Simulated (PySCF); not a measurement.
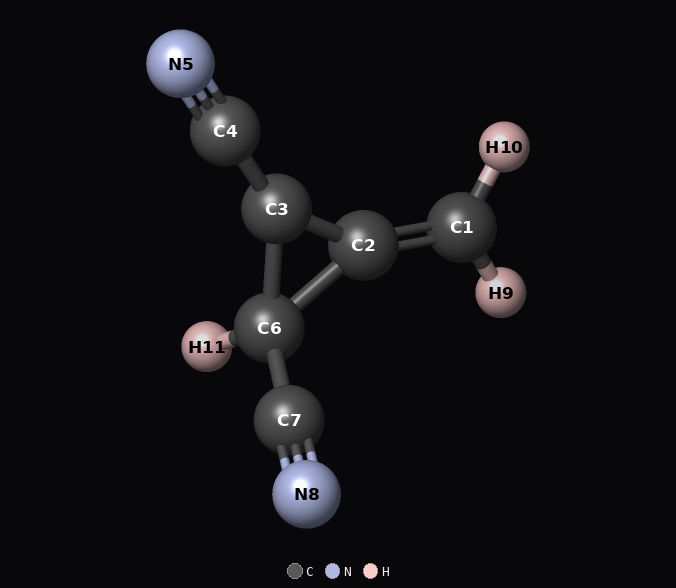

Charge 0, doublet. The computed structure is the end point of a GFN2-xTB optimisation. No frequency run is at hand to confirm it as a minimum. Level of theory: UKS B3LYP, pcH-1 on C H N, non-relativistic (PySCF 2.14.0). Fermi-contact and spin-dipolar terms alone, no spin-orbit part.

Which nucleus has the largest dipolar (anisotropic) hyperfine coupling?

13C at C3: principal values −53.9, −48.8, 102.8 MHz.

List the isotropic and dipolar parts for the nuclei with the largest dipolar parts, one of each equivalent set.

```csv
atom,isotope,a_iso (MHz),dipolar part (MHz)
C3,13C,65.3,"−53.9, −48.8, 102.8"
C1,13C,39.8,"−38.4, −37.5, 75.9"
C2,13C,−48.0,"−26.9, 7.6, 19.2"
N5,14N,7.5,"−15.3, −11.3, 26.7"
H9,1H,−32.8,"−18.0, −1.0, 19.0"
C4,13C,−48.5,"−17.3, −1.0, 18.3"
H10,1H,−31.0,"−16.4, −1.5, 17.9"
H11,1H,33.9,"−2.5, −1.9, 4.5"
```

The PySCF run behind this (11 atoms in its input) took 45 s of wall time on one thread of Arm Neoverse V1, with a peak memory of 0.9 GiB. The host was shared with other jobs.
